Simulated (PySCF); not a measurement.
## Electronic structure of C$_{4}$N$_{4}$Y (charge −1) in real space

Input

```
mol = gto.M(atom='''
Y     -0.00000    -0.00000     0.00000
C      1.37634     1.37634     1.37634
N      2.05006     2.05006     2.05006
C     -1.37634    -1.37634     1.37634
N     -2.05006    -2.05006     2.05006
C      1.37634    -1.37634    -1.37634
N      2.05006    -2.05006    -2.05006
C     -1.37634     1.37634    -1.37634
N     -2.05006     2.05006    -2.05006''',
    basis={'Y': 'def2-SVP', 'C': 'def2-SVP', 'N': 'def2-SVP'},
    ecp={'Y': 'def2-SVP'},
    charge=-1, spin=0)
mf = dft.RKS(mol, xc='PBE0')
mf.grids.atom_grid = (75, 302)  # f atoms: at least (60, 302), unpruned
mf = mf.density_fit()  # Y def2-universal-JKFIT, C def2-universal-JKFIT, N def2-universal-JKFIT
mf.conv_tol = 1e-09; mf.max_cycle = 55
mf.kernel(dm0)
```

Launched as:

```sh
OMP_NUM_THREADS=4 python run.py
```

Core potentials replace the inner electrons of Y.

All numbers below come from RKS PBE0, Y def2-SVP with ECP28, C def2-SVP, N def2-SVP; non-relativistic Hamiltonian with scalar-relativistic core potentials where named; density fitting (PySCF 2.14.0).

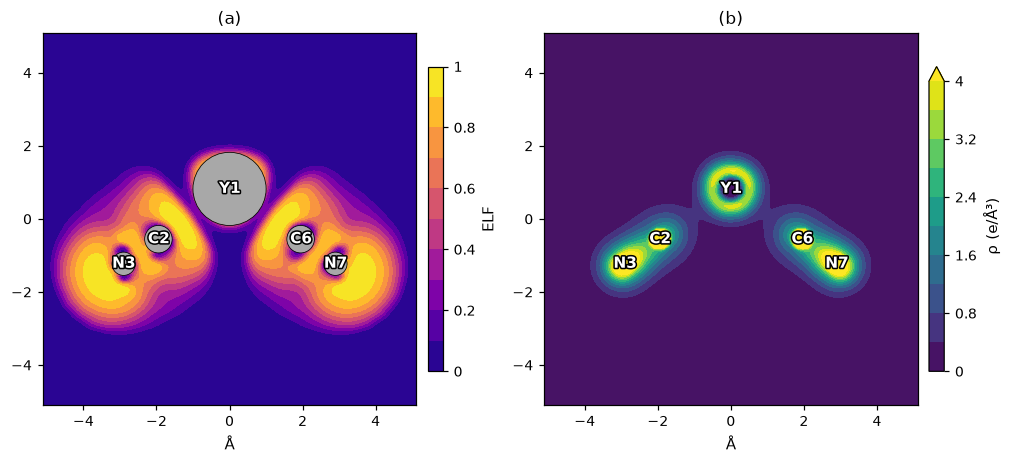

Figure 1. (a) ELF; (b) electron density on the plane of atoms C2, Y1 and C6. Grey discs cover the atomic cores in the ELF map.

Q: Interpret the plot.

A: The plane passes through Y, C and N nuclei.
C–N (1.17 Å): the density is about 3.5 e/Å³ at the midpoint; the ELF peaks at about 0.90 between the atoms; a multiple bond.
C–Y (2.38 Å): ρ is about 0.42 e/Å³ halfway; the ELF peaks at about 0.95 in the valence shell of C, 0.7 Å from its nucleus, and is about 0.25 at the midpoint.
The ELF also peaks beside N3 and N7, away from the bonds: lone-pair regions.

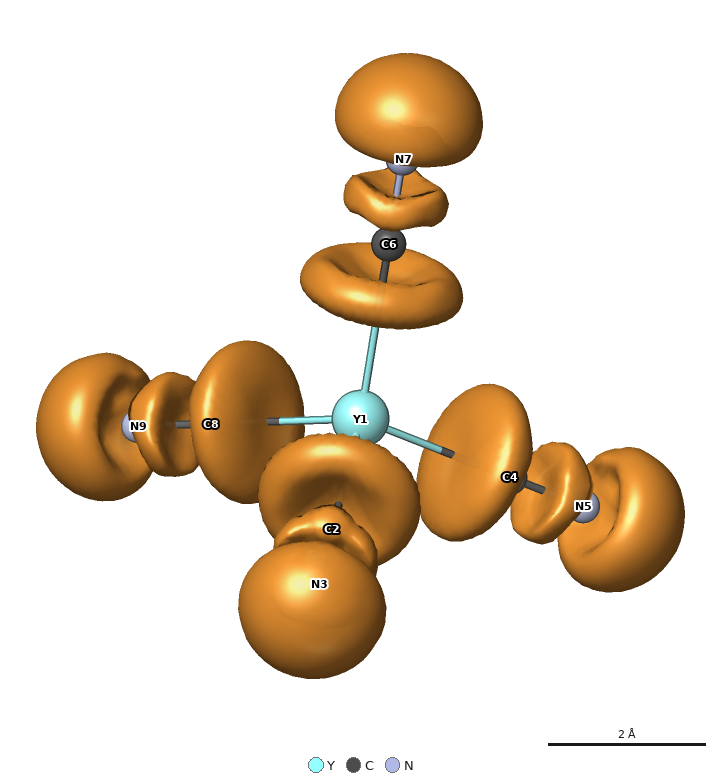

Figure 2. Isosurface of the electron localisation function at 0.8 (orange), seen from one side. Only the valence region is drawn (cores and ρ < 0.01 e/Å³ removed).

Q: Describe the localisation domains.

A: The surface consists of four regions between bonded C–N atoms (shared pairs), four lobes of the valence shell of C pointing towards Y and four lobes on N, pointing away from the bonds (lone pairs).

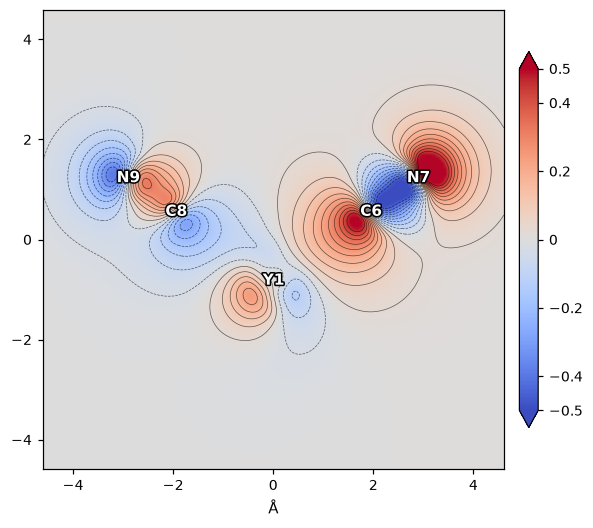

Figure 3. The HOMO on the plane of atoms C6, Y1 and C8 (values in Å⁻³ᐟ²; the overall sign is arbitrary).

Q: Describe this orbital and give its energy.

A: Its weight (Hirshfeld) is mainly on N7 (about 25 %), C6 (about 15 %), N3 (about 10 %), N9 (about 10 %), Y1 (about 10 %), C2 (about 10 %), C4 (about 5 %) and C8 (about 5 %). It is one of a degenerate set, so its orientation is arbitrary. Its energy is −6.10 eV.

Cost: the PySCF run behind this (9 atoms in its input) took 46 s of wall time on 4 threads of AMD EPYC (Zen 3). The host was shared with other jobs, which can slow a run.
